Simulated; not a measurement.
# NbB₂/MoS₂/Cd, plane by plane

A film of MoS₂ between NbB₂ and Cd, with empty space beyond the electrodes. The atoms were relaxed with PBE with D3(BJ) dispersion.

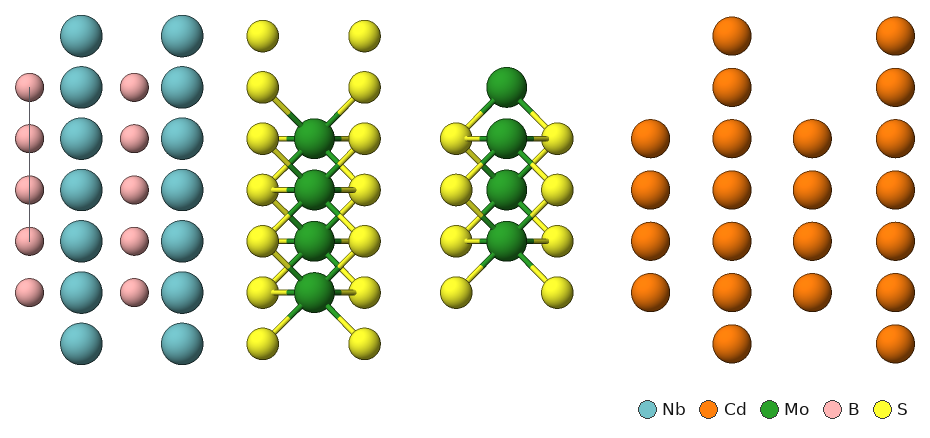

Left to right the picture shows four planes of NbB₂, six planes that each hold Mo or S, and four planes of Cd. From its first to its last plane the MoS₂ film measures 9.10 Å. Next to it the electrodes' nearest planes stand 2.49 Å away on the left and 2.88 Å on the right. To share one net in the plane, the materials are stretched (+) or compressed (−) along the interface: NbB₂ by +1.9 % and Cd by +4.6 %.

| plane | atoms | distance to the next (Å) |
| --- | --- | --- |
| 1 | 2 B | 1.60 |
| 2 | 1 Nb | 1.64 |
| 3 | 2 B | 1.48 |
| 4 | 1 Nb | 2.49 |
| 5 | 1 S | 1.60 |
| 6 | 1 Mo | 1.55 |
| 7 | 1 S | 2.83 |
| 8 | 1 S | 1.56 |
| 9 | 1 Mo | 1.56 |
| 10 | 1 S | 2.88 |
| 11 | 1 Cd | 2.51 |
| 12 | 1 Cd | 2.48 |
| 13 | 1 Cd | 2.57 |
| 14 | 1 Cd |  |

Run time: 2.4 min on 4 threads of Arm Neoverse N1, shared host (relaxation of atoms, PBE+D3(BJ), NbCd2B2MoS2, 16 atoms, k-mesh 8×8×1, cutoff 420 eV).
